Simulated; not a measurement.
# Relaxation around a V interstitial in Si

A V interstitial in Si, a crystal with space group Fd3̄m: neutral, in a supercell of 65 atoms whose total spin moment was set to 1 μB. The atoms were relaxed with PBE.

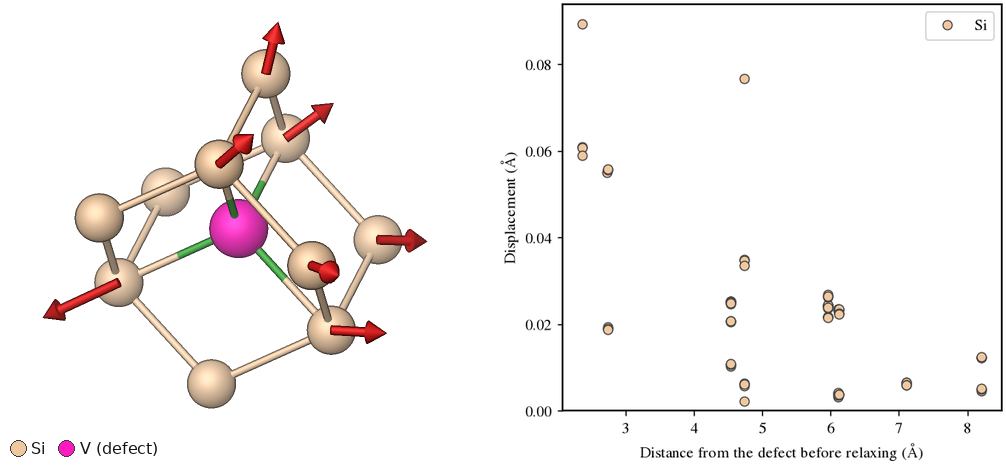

Left: the surroundings of the defect before relaxing, with arrows 17 times as long as the displacements. Right: how far each other atom moves.

The nearest neighbours of the V atom are four Si. Their distance from it grows from 2.37 to 2.42 Å on average. The largest displacement of another atom is 0.09 Å; beyond 5.5 Å, half the shortest distance between a defect and its periodic image, no atom moves by more than 0.03 Å.

The run (relaxation of atoms, PBE, spin-polarised, VSi64, 65 atoms, k-mesh 1×1×1, cutoff 420 eV) took 2.4 min on 4 threads of Arm Neoverse V2, shared host.
